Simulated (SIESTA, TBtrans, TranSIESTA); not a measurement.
# Transport through C2 in line between two Rh chains (relaxed at zero bias, lead layers held), part 4 of 5

How does C2 in line between two Rh chains (relaxed at zero bias, lead layers held) carry current as the voltage rises? The current runs along the third cell vector; the first and last atoms are layers of the leads.

SIESTA 5.4.2, TranSIESTA 5.4.2 and TBtrans 5.4.2; PBE, numerical atomic orbitals (DZP), PseudoDojo norm-conserving files converted to PSML; Green functions with half-infinite leads (the session's first sound run).

So far, transmission at the Fermi level: step 5 (T(E) at 0 V, case first run) 2.30; step 7 (bias 0.25 V) 2.30. Also open channels of the lead: step 5 5.99.

## 9. Transmission and current under bias, bias 0.5 V

This step: PBE, numerical atomic orbitals (DZP), PseudoDojo norm-conserving files converted to PSML; open system by non-equilibrium Green functions (TBtrans 5.4.2).

TBT.fdf

```
TS.Voltage 0.5 eV
%block TBT.k
  1 0 0 0.0
  0 1 0 0.0
  0 0 1 0.0
%endblock TBT.k
%block TBT.Contour.line
  from -2.0125 eV to 2.0125 eV
  delta 0.025 eV
  method mid-rule
%endblock TBT.Contour.line
TBT.T.Bulk true
TBT.DOS.Gf true
TBT.T.Eig 3
TBT.Elecs.Eta 0.0001 eV
TBT.DOS.A true
TBT.Current.Orb true
%include DEV.fdf
```

Launch:

```console
> OMP_NUM_THREADS=1 mpirun -n 4 tbtrans TBT.fdf > main.tbt0.5.out
```

The log of the run:

```text
[set-up: chosen lines alone; mixer, timer, moment and ruler lines and repeats of a warning are left out throughout]
                           *  WELCOME TO TBtrans  *
reinit: Reading from file TBT.fdf
reinit: System Label: DEV
tbt: Number of transport k-points = 1
tbt: Electronic temperature (reference)             =  300.0000 K
tbt: Voltage                                        =    0.5000 Volts
tbt:           >> Electrodes <<
tbt: >> Left
tbt:   Chemical shift                               =    0.250000 eV
tbt:   Electronic temperature                       =  300.000000 K
[...]
tbt:   Chemical shift                               =   -0.250000 eV
tbt:   Electronic temperature                       =  300.000000 K
tbt:   Electrode self-energy imaginary Eta          =  0.1000E-03 eV
ts:              >> TBtrans contour <<
 Left principal cell is perfect!
 Right principal cell is perfect!
Region (6): [A]-device
  [ 5 -- 10 ]
  [ 1 -- 4 ]
  [ 5 -- 8 ]
  [ 11 -- 14 ]
  [ 7 -- 10 ]
Region (2): [TRI] device region
tbt: [memory] sum of electrode and sparse: 1.233 MB
tbt: Estimated file size of DEV.TBT.nc: 5.100 MB
[...]
Currents (ensure entire Fermi function window):
Left -> Right, V [V] / I [A]: 0.500000     V / 0.443862E-04 A
Left -> Right, V [V] / P [W]: 0.500000     V / -.111345E-04 W
```

Elapsed: 3 s, on 4 MPI ranks of Intel Xeon Platinum 8559C (Emerald Rapids), shared host; peak memory 0.2 GiB.

One spin; bias 0.5 V. Table of transmission by energy, zero at the mean Fermi level:

| energy (eV) | transmission |
| --- | --- |
| -2.0000 | 2.19 |
| -1.7500 | 2.19 |
| -1.5000 | 2.19 |
| -1.2500 | 2.20 |
| -1.0000 | 2.24 |
| -0.7500 | 2.27 |
| -0.5000 | 2.30 |
| -0.2500 | 2.31 |
| 0.0000 | 2.29 |
| 0.2500 | 2.27 |
| 0.5000 | 2.28 |
| 0.6750 | 2.70 |
| 0.7500 | 2.38 |
| 1.0000 | 0.233 |
| 1.2500 | 0.134 |
| 1.5000 | 0.0711 |
| 1.7500 | 0.0521 |
| 2.0000 | 0.0435 |

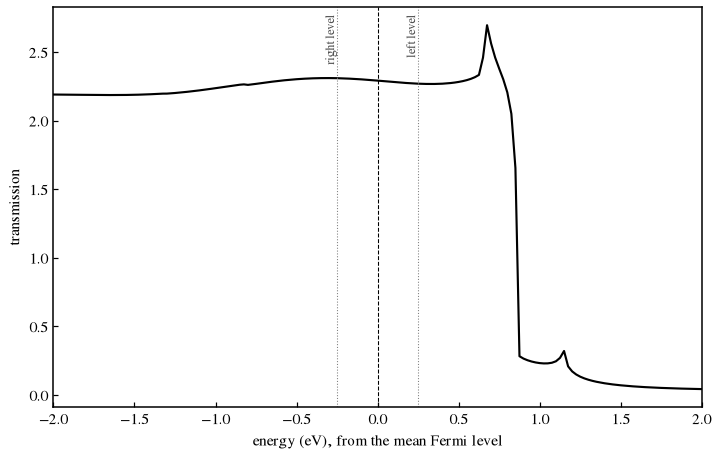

Transmission against energy.

The current is 88.8 μA for both spins, so I/V is 2.29 G0. TBtrans prints one spin, half of that.

## 10. Self-consistent junction under bias, bias 0.75 V

This step: PBE, numerical atomic orbitals (DZP), PseudoDojo norm-conserving files converted to PSML; open system by non-equilibrium Green functions (TranSIESTA 5.4.2).

The bias moves on to 0.75 V from the last converged density.

DEV.fdf

```
SystemLabel DEV
NumberOfAtoms 14
NumberOfSpecies 2
%block ChemicalSpeciesLabel
  1 45 Rh
  2 6 C
%endblock ChemicalSpeciesLabel
LatticeConstant 1.0 Ang
%block LatticeVectors
  9.000000 0.000000 0.000000
  0.000000 9.000000 0.000000
  0.000000 0.000000 30.071400
%endblock LatticeVectors
AtomicCoordinatesFormat Ang
%block AtomicCoordinatesAndAtomicSpecies
  4.500000 4.500000 1.150000 1
  4.500000 4.500000 3.450000 1
  4.500000 4.500000 5.750000 1
  4.500000 4.500000 8.050000 1
  4.500000 4.500000 10.298060 1
  4.500000 4.500000 12.543693 1
  4.500000 4.500000 14.380955 2
  4.500000 4.500000 15.690444 2
  4.500000 4.500000 17.527709 1
  4.500000 4.500000 19.773348 1
  4.500000 4.500000 22.021400 1
  4.500000 4.500000 24.321400 1
  4.500000 4.500000 26.621400 1
  4.500000 4.500000 28.921400 1
%endblock AtomicCoordinatesAndAtomicSpecies
XC.Functional GGA
XC.Authors PBE
PAO.BasisSize DZP
PAO.EnergyShift 0.01 Ry
PAO.SplitNorm 0.15
Mesh.Cutoff 300 Ry
ElectronicTemperature 300 K
Spin non-polarized
MaxSCFIterations 120
SCF.MustConverge true
SCF.DM.Tolerance 0.002
SCF.H.Tolerance 0.03 eV
TS.SCF.DM.Tolerance 0.0001
TS.SCF.H.Tolerance 3.675e-04 Ry
SCF.Mixer.Method Pulay
SCF.Mixer.Weight 0.1
SCF.Mixer.History 4
WriteMullikenPop 1
%block kgrid.MonkhorstPack
  1 0 0 0.0
  0 1 0 0.0
  0 0 5 0.0
%endblock kgrid.MonkhorstPack
%block TS.Elecs
  Left
  Right
%endblock TS.Elecs
%block TS.Elec.Left
  HS ELEC.TSHS
  chemical-potential Left
  semi-inf-direction -A3
  electrode-position 1
  bulk true
  Eta 0.0001 eV
  Out-of-core true
  tbt.Out-of-core false
%endblock TS.Elec.Left
%block TS.Elec.Right
  HS ELEC.TSHS
  chemical-potential Right
  semi-inf-direction +A3
  electrode-position end -1
  bulk true
  Eta 0.0001 eV
  Out-of-core true
  tbt.Out-of-core false
%endblock TS.Elec.Right
%block TS.ChemPots
  Left
  Right
%endblock TS.ChemPots
%block TS.ChemPot.Left
  mu V/2
  contour.eq
    begin
      C-Left
      T-Left
    end
%endblock TS.ChemPot.Left
%block TS.Contour.C-Left
  part circle
  from -100.0 eV + V/2 to -10 kT + V/2
  points 40
  method g-legendre
%endblock TS.Contour.C-Left
%block TS.Contour.T-Left
  part tail
  from prev to inf
  points 10
  method g-fermi
%endblock TS.Contour.T-Left
%block TS.ChemPot.Right
  mu -V/2
  contour.eq
    begin
      C-Right
      T-Right
    end
%endblock TS.ChemPot.Right
%block TS.Contour.C-Right
  part circle
  from -100.0 eV - V/2 to -10 kT - V/2
  points 40
  method g-legendre
%endblock TS.Contour.C-Right
%block TS.Contour.T-Right
  part tail
  from prev to inf
  points 10
  method g-fermi
%endblock TS.Contour.T-Right
TS.Elecs.Neglect.Principal true
TS.Contours.Eq.Pole 2.5 eV
%block TS.Contours.nEq
  neq
%endblock TS.Contours.nEq
%block TS.Contour.nEq.neq
  part line
  from -|V|/2 - 5 kT to |V|/2 + 5 kT
  delta 0.02 eV
  method mid-rule
%endblock TS.Contour.nEq.neq
SaveElectrostaticPotential true
DM.UseSaveDM true
SolutionMethod transiesta
TS.Voltage 0.75 eV
TS.SCF.dQ.Converge false
TS.Contours.nEq.Eta 0.005 eV
```

Launch:

```console
> OMP_NUM_THREADS=1 mpirun -n 4 siesta DEV.fdf > main.scf0.75.out
```

The log of the run:

```text
[...]
initatomlists: Number of atoms, orbitals, and projectors:     14   254   232
siesta: k-grid: Number of k-points = 3
ts: Voltage                                         =    0.7500 Volts
Attempting to read DM, EDM from TSDE file... Succeeded...
InitMesh: MESH = 96 x 96 x 320 = 2949120
[...]
iscf     Eharris(eV)        E_KS(eV)     FreeEng(eV)     dDmax    Ef(eV) dHmax(eV)
[...]
ts-scf:   33   -48603.506820   -48603.502868   -48603.502868  0.000363 -4.596487  0.004259
ts-q:    75.442    67.190     0.702    67.190     0.665  0.561E-02
[...]
ts-q:    75.442    67.190     0.702    67.190     0.665  0.596E-02
ts-scf:   36   -48603.503753   -48603.502706   -48603.502706  0.000058 -4.596487  0.003366
[...]
SCF Convergence by DM+H criterion
max |DM_out - DM_in|         :     0.0000581630
max |H_out - H_in|      (eV) :     0.0033655648
     Q(TS) - Q(dev)          :     0.0059637159
SCF cycle converged after 36 iterations
Total charge                  [Q]  :    212.00596
Excess charge                [dQ]  :  5.96372E-03
siesta:         Total =  -38560.514312
siesta:         Fermi =      -4.596487
dhscf: Vacuum level (max, mean) =    0.553184    0.160925 eV
Job completed
```

It took 49 s on 4 MPI ranks; peak memory 1.1 GiB.

The potential energy less that at 0 V, bias 0.75 V oscillates, so the rows of the table below give means over windows of 2 Å about each position, cut where the curve ends. Its maxima inside the range that stand out by 2 % of the span (Å: eV): 7.9: 0.380, 10.2: 0.412, 12.5: 0.475, 19.1: -0.211, 20.4: -0.272, 24.8: -0.354. Its minima: 5.2: 0.352, 9.7: 0.272, 11.0: 0.231, 17.6: -0.484, 19.8: -0.431, 22.1: -0.384.

Electrostatic, mean over the points within 1.5 Å of the atoms' projections. Potential energy less that at 0 V, bias 0.75 V against z; means over each step:

| z (Å) | potential energy less that at 0 V, bias 0.75 V (eV) |
| --- | --- |
| 0 | 0.372 |
| 2 | 0.364 |
| 4 | 0.355 |
| 6 | 0.355 |
| 8 | 0.366 |
| 10 | 0.312 |
| 12 | 0.326 |
| 14 | 0.112 |
| 16 | -0.109 |
| 18 | -0.336 |
| 20 | -0.312 |
| 22 | -0.376 |
| 24 | -0.358 |
| 26 | -0.357 |
| 28 | -0.366 |

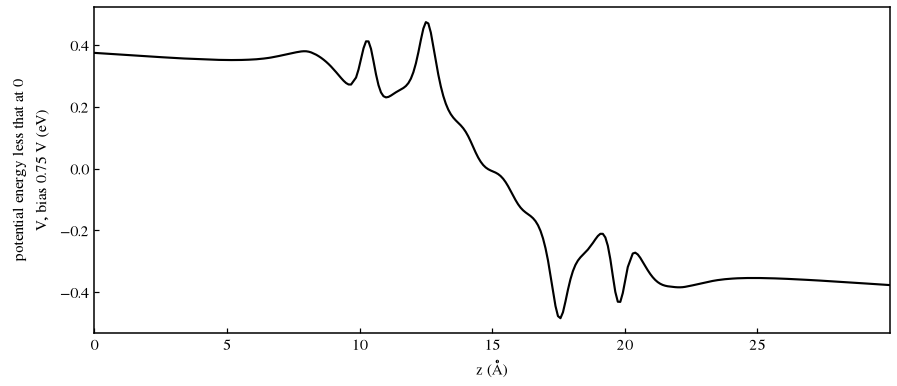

Potential energy less that at 0 V, bias 0.75 V against z.

The open region is not held to a fixed charge; it ends 0.0060 electron over neutrality, which is small. The potential overshoots the leads' levels inside the junction.

## 11. Transmission and current under bias, bias 0.75 V

This step: PBE, numerical atomic orbitals (DZP), PseudoDojo norm-conserving files converted to PSML; open system by non-equilibrium Green functions (TBtrans 5.4.2).

TBT.fdf: that of step 9 with these lines changed.

```diff
@@ -1,2 +1,2 @@
-TS.Voltage 0.5 eV
+TS.Voltage 0.75 eV
 %block TBT.k
```

Launch:

```console
> OMP_NUM_THREADS=1 mpirun -n 4 tbtrans TBT.fdf > main.tbt0.75.out
```

The log of the run:

```text
[set-up: chosen lines alone; mixer, timer, moment and ruler lines and repeats of a warning are left out throughout]
                           *  WELCOME TO TBtrans  *
reinit: Reading from file TBT.fdf
reinit: System Label: DEV
tbt: Number of transport k-points = 1
tbt: Electronic temperature (reference)             =  300.0000 K
tbt: Voltage                                        =    0.7500 Volts
tbt:           >> Electrodes <<
tbt: >> Left
tbt:   Chemical shift                               =    0.375000 eV
tbt:   Electronic temperature                       =  300.000000 K
[...]
tbt:   Chemical shift                               =   -0.375000 eV
tbt:   Electronic temperature                       =  300.000000 K
tbt:   Electrode self-energy imaginary Eta          =  0.1000E-03 eV
ts:              >> TBtrans contour <<
 Left principal cell is perfect!
 Right principal cell is perfect!
Region (6): [A]-device
  [ 5 -- 10 ]
  [ 1 -- 4 ]
  [ 5 -- 8 ]
  [ 11 -- 14 ]
  [ 7 -- 10 ]
Region (2): [TRI] device region
tbt: [memory] sum of electrode and sparse: 1.233 MB
tbt: Estimated file size of DEV.TBT.nc: 5.100 MB
[...]
Currents (ensure entire Fermi function window):
Left -> Right, V [V] / I [A]: 0.750000     V / 0.662625E-04 A
Left -> Right, V [V] / P [W]: 0.750000     V / -.248608E-04 W
```

Elapsed: 2.9 s, on 4 MPI ranks; peak memory 0.2 GiB.

One spin; bias 0.75 V. The transmission by energy, zero at the mean Fermi level:

```csv
energy (eV),transmission
-2.0000,2.19
-1.7500,2.19
-1.5000,2.19
-1.2500,2.20
-1.0000,2.23
-0.7500,2.27
-0.5000,2.28
-0.2500,2.28
0.0000,2.28
0.2500,2.28
0.5000,2.29
0.5500,2.76
0.7500,0.317
1.0000,0.197
1.2500,0.214
1.5000,0.0767
1.7500,0.0540
2.0000,0.0445
```

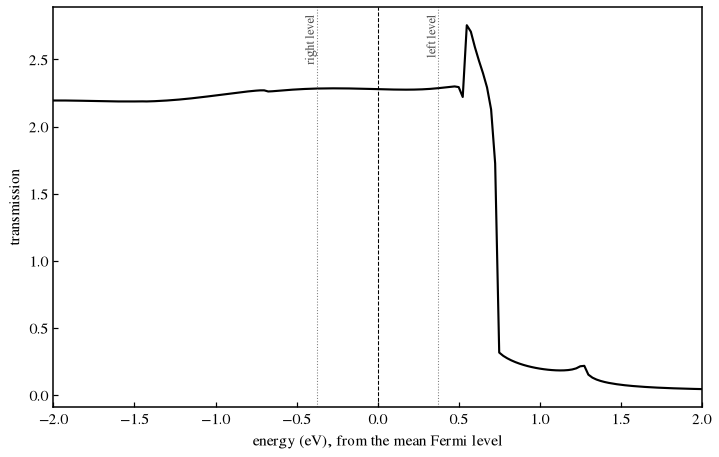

Transmission against energy.

The current is 133 μA for both spins, so I/V is 2.28 G0. TBtrans prints one spin, half of that. It rests on the potential of the step before, which overshoots the leads' levels, so it shares that doubt.

## 12. Transmission and current under bias, bias 1 V

The self-consistent run for this step, of the same form as before, is left out; it ended after 27 cycles with 0.0037 electron out of balance. Its potential overshoots the leads' levels.

TBT.fdf: that of step 11 with these lines changed.

```diff
@@ -1,2 +1,2 @@
-TS.Voltage 0.75 eV
+TS.Voltage 1.0 eV
 %block TBT.k
```

Launch:

```console
> OMP_NUM_THREADS=1 mpirun -n 4 tbtrans TBT.fdf > main.tbt1.out
```

The log of the run:

```text
[set-up: chosen lines alone; mixer, timer, moment and ruler lines and repeats of a warning are left out throughout]
                           *  WELCOME TO TBtrans  *
reinit: Reading from file TBT.fdf
reinit: System Label: DEV
tbt: Number of transport k-points = 1
tbt: Electronic temperature (reference)             =  300.0000 K
tbt: Voltage                                        =    1.0000 Volts
tbt:           >> Electrodes <<
tbt: >> Left
tbt:   Chemical shift                               =    0.500000 eV
tbt:   Electronic temperature                       =  300.000000 K
[...]
tbt:   Chemical shift                               =   -0.500000 eV
tbt:   Electronic temperature                       =  300.000000 K
tbt:   Electrode self-energy imaginary Eta          =  0.1000E-03 eV
ts:              >> TBtrans contour <<
 Left principal cell is perfect!
 Right principal cell is perfect!
Region (6): [A]-device
  [ 5 -- 10 ]
  [ 1 -- 4 ]
  [ 5 -- 8 ]
  [ 11 -- 14 ]
  [ 7 -- 10 ]
Region (2): [TRI] device region
tbt: [memory] sum of electrode and sparse: 1.233 MB
tbt: Estimated file size of DEV.TBT.nc: 5.100 MB
[...]
Currents (ensure entire Fermi function window):
Left -> Right, V [V] / I [A]:  1.00000     V / 0.878302E-04 A
Left -> Right, V [V] / P [W]:  1.00000     V / -.434746E-04 W
```

It took 3.1 s on 4 MPI ranks; peak memory 0.2 GiB.

One spin; bias 1 V. The transmission by energy, zero at the mean Fermi level:

```csv
energy (eV),transmission
-2.000,2.20
-1.800,2.20
-1.600,2.19
-1.400,2.18
-1.200,2.20
-1.000,2.22
-0.800,2.25
-0.600,2.26
-0.400,2.24
-0.200,2.24
0.000,2.24
0.200,2.25
0.400,2.02
0.475,2.77
0.600,1.85
0.800,0.250
1.000,0.184
1.200,0.159
1.400,0.164
1.600,0.0715
1.800,0.0545
2.000,0.0462
```

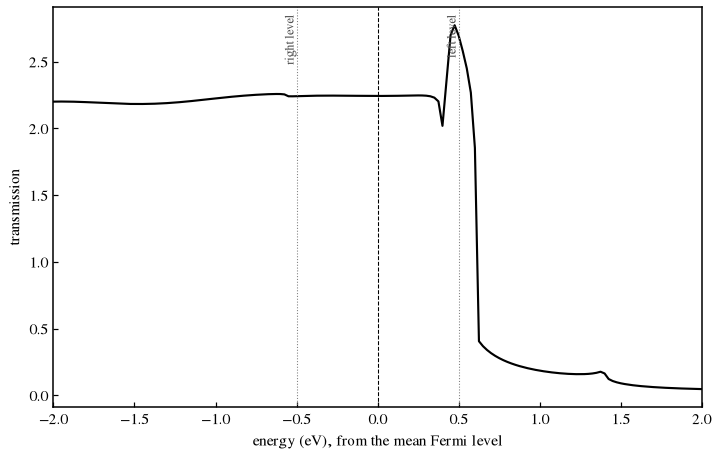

Transmission against energy.

The current is 176 μA for both spins, so I/V is 2.27 G0. TBtrans prints one spin, half of that. It rests on the potential of the step before, which overshoots the leads' levels, so it shares that doubt. By hand: Landauer's sum over the window from -0.5 to 0.5 eV: T at five even points is 2.24, 2.25, 2.24, 2.25, 2.69, Simpson's rule gives a mean of 2.28, and I ≈ 77.48 µS × 2.28 × 1 V = 177 μA, with sharp Fermi edges.

## 13. Transmission and current under bias, bias 1.25 V

The self-consistent run for this step, of the same form as before, is left out; it ended after 32 cycles with 0.0054 electron out of balance. Its potential overshoots the leads' levels.

TBT.fdf: that of step 12 with these lines changed.

```diff
@@ -1,2 +1,2 @@
-TS.Voltage 1.0 eV
+TS.Voltage 1.25 eV
 %block TBT.k
```

Launch:

```console
> OMP_NUM_THREADS=1 mpirun -n 4 tbtrans TBT.fdf > main.tbt1.25.out
```

The log of the run:

```text
[set-up: chosen lines alone; mixer, timer, moment and ruler lines and repeats of a warning are left out throughout]
                           *  WELCOME TO TBtrans  *
reinit: Reading from file TBT.fdf
reinit: System Label: DEV
tbt: Number of transport k-points = 1
tbt: Electronic temperature (reference)             =  300.0000 K
tbt: Voltage                                        =    1.2500 Volts
tbt:           >> Electrodes <<
tbt: >> Left
tbt:   Chemical shift                               =    0.625000 eV
tbt:   Electronic temperature                       =  300.000000 K
[...]
tbt:   Chemical shift                               =   -0.625000 eV
tbt:   Electronic temperature                       =  300.000000 K
tbt:   Electrode self-energy imaginary Eta          =  0.1000E-03 eV
ts:              >> TBtrans contour <<
 Left principal cell is perfect!
 Right principal cell is perfect!
Region (6): [A]-device
  [ 5 -- 10 ]
  [ 1 -- 4 ]
  [ 5 -- 8 ]
  [ 11 -- 14 ]
  [ 7 -- 10 ]
Region (2): [TRI] device region
tbt: [memory] sum of electrode and sparse: 1.233 MB
tbt: Estimated file size of DEV.TBT.nc: 5.100 MB
[...]
Currents (ensure entire Fermi function window):
Left -> Right, V [V] / I [A]:  1.25000     V / 0.962277E-04 A
Left -> Right, V [V] / P [W]:  1.25000     V / -.654985E-04 W
```

It took 2.8 s on 4 MPI ranks; peak memory 0.21 GiB.

One spin; bias 1.25 V. The transmission by energy, zero at the mean Fermi level:

```
energy (eV)  transmission
    -2.0000          2.20
    -1.7500          2.20
    -1.5000          2.18
    -1.2500          2.19
    -1.0000          2.21
    -0.7500          2.23
    -0.5000          2.22
    -0.2500          2.19
     0.0000          2.16
     0.2500          2.04
     0.4250          2.53
     0.5000         0.648
     0.7500         0.287
     1.0000         0.193
     1.2500         0.154
     1.5000         0.159
     1.7500        0.0665
     2.0000        0.0508
```

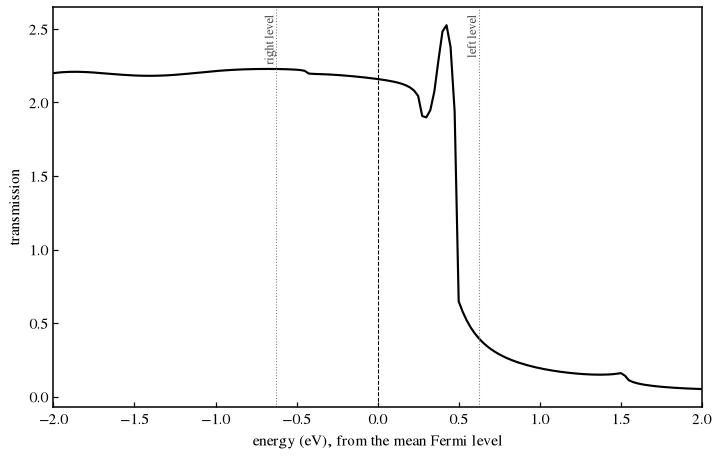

Transmission, plotted against energy.

The current is 192 μA for both spins, so I/V is 1.99 G0. TBtrans prints one spin, half of that. It rests on the potential of the step before, which overshoots the leads' levels, so it shares that doubt.

## 14. Self-consistent junction under bias, bias 1.5 V

This step: PBE, numerical atomic orbitals (DZP), PseudoDojo norm-conserving files converted to PSML; open system by non-equilibrium Green functions (TranSIESTA 5.4.2).

The bias moves on to 1.5 V from the last converged density.

DEV.fdf: that of step 10 with these lines changed.

```diff
@@ -135,3 +135,3 @@
 SolutionMethod transiesta
-TS.Voltage 0.75 eV
+TS.Voltage 1.5 eV
 TS.SCF.dQ.Converge false
```

Launch:

```console
> OMP_NUM_THREADS=1 mpirun -n 4 siesta DEV.fdf > main.scf1.5.out
```

The log of the run:

```text
[...]
initatomlists: Number of atoms, orbitals, and projectors:     14   254   232
siesta: k-grid: Number of k-points = 3
ts: Voltage                                         =    1.5000 Volts
Attempting to read DM, EDM from TSDE file... Succeeded...
InitMesh: MESH = 96 x 96 x 320 = 2949120
[...]
iscf     Eharris(eV)        E_KS(eV)     FreeEng(eV)     dDmax    Ef(eV) dHmax(eV)
[...]
ts-scf:   28   -48601.778149   -48601.790560   -48601.790560  0.000319 -4.596487  0.066123
ts-q:    75.531    67.190     0.702    67.190     0.580  0.993E-02
[...]
ts-q:    75.531    67.190     0.702    67.190     0.580  0.904E-02
ts-scf:   31   -48601.776711   -48601.777441   -48601.777441  0.000046 -4.596487  0.001951
[...]
SCF Convergence by DM+H criterion
max |DM_out - DM_in|         :     0.0000464348
max |H_out - H_in|      (eV) :     0.0019509368
     Q(TS) - Q(dev)          :     0.0090397729
SCF cycle converged after 31 iterations
Total charge                  [Q]  :    212.00904
Excess charge                [dQ]  :  9.03977E-03
siesta:         Total =  -38558.789046
siesta:         Fermi =      -4.596487
dhscf: Vacuum level (max, mean) =    0.811226    0.189823 eV
Job completed
```

The job ended after 43 s (4 MPI ranks; peak memory 1.1 GiB).

The potential energy less that at 0 V, bias 1.5 V oscillates, so the rows of the table below give means over windows of 2.5 Å about each position, cut where the curve ends. Its maxima inside the range that stand out by 2 % of the span (Å: eV): 8.0: 0.755, 10.3: 0.819, 12.5: 0.902, 19.2: -0.206, 20.4: -0.334. Its minima: 9.6: 0.562, 11.0: 0.530, 17.6: -1.14, 19.7: -0.978, 21.6: -0.836.

Electrostatic, mean over the points within 1.5 Å of the atoms' projections. Table of potential energy less that at 0 V, bias 1.5 V by z; means over each step:

| z (Å) | potential energy less that at 0 V, bias 1.5 V (eV) |
| --- | --- |
| 0.0 | 0.744 |
| 2.5 | 0.727 |
| 5.0 | 0.714 |
| 7.5 | 0.735 |
| 10.0 | 0.635 |
| 12.5 | 0.630 |
| 15.0 | 0.236 |
| 17.5 | -0.532 |
| 20.0 | -0.531 |
| 22.5 | -0.796 |
| 25.0 | -0.723 |
| 27.5 | -0.731 |

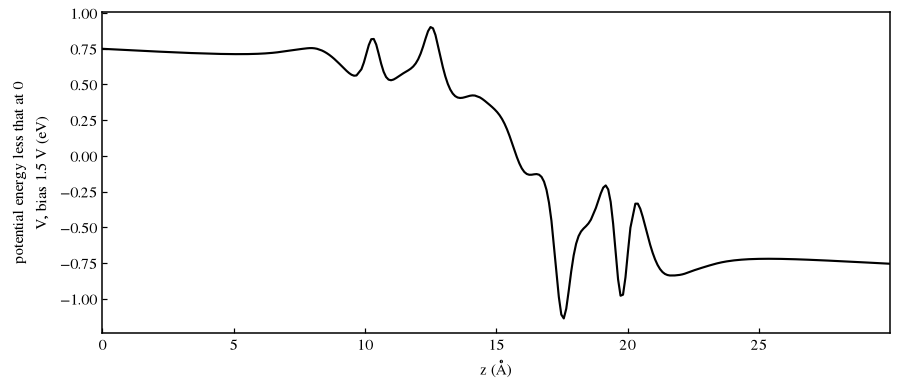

Potential energy less that at 0 V, bias 1.5 V against z.

The open region is not held to a fixed charge; it ends 0.0090 electron over neutrality, which is small. The potential overshoots the leads' levels inside the junction.

(Part 4 of 5 ends here.)

[Logs are printed without paths, hosts, clocks, repeated set-up lines and the standing remarks that a program may print on its own settings, such as how far it seeks lower states.]

[Hosts, paths, dates, database ids (printed as entryN), source tags and the programs' standing remarks are cut or masked in the printed files.]

[The hand estimate by Mott's formula is printed only where it lies within 25 % of the full integral.]
